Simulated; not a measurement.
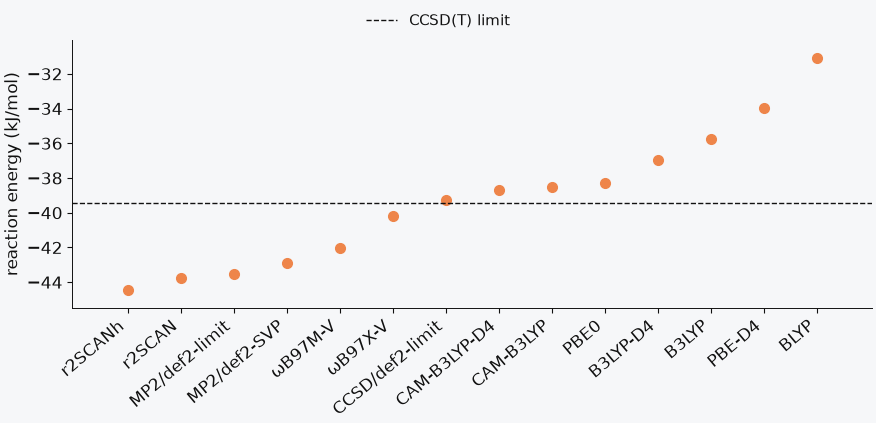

Electronic reaction energy of SnSiH₃F₃ (F[Si](F)(F)[SnH3]) + H₂Se ([SeH2]) → SiHSeF₃ (F[Si](F)(F)[SeH]) + SnH₄ ([SnH4]) (SMILES in brackets) at several levels (functionals in def2-TZVPP unless a basis is named), isolated molecules at PBE0-D4 triple-zeta geometries, minima by their frequencies, no zero-point or thermal terms. The line is frozen-core CCSD(T) at the basis limit (MP2 extrapolated from triple and quadruple zeta, plus CCSD(T) less MP2 in a smaller set). No dispersion term is added to r2SCANh, r2SCAN, CAM-B3LYP, PBE0, B3LYP and BLYP. The distance of MP2/def2-SVP to the limit includes basis error. Core potentials past Kr.

**What range do the values span, the line included?**

From −44.4 kJ/mol (r2SCANh) to −31.1 kJ/mol (BLYP).

**What do zero-point energy and temperature add?**

Zero-point change 0.6 kJ/mol; at 298.15 K and 1 bar the CCSD(T) limit plus thermal terms gives an enthalpy of reaction of −40.9 and a free energy of −36.9 kJ/mol (harmonic PBE0-D4 modes, ideal gas).

Known limits of this run: no scalar relativity up to krypton; outer-core shells are correlated without core-valence functions, which makes the correlated values less sure; spin-orbit coupling is left out, and with Sn it can shift these values.
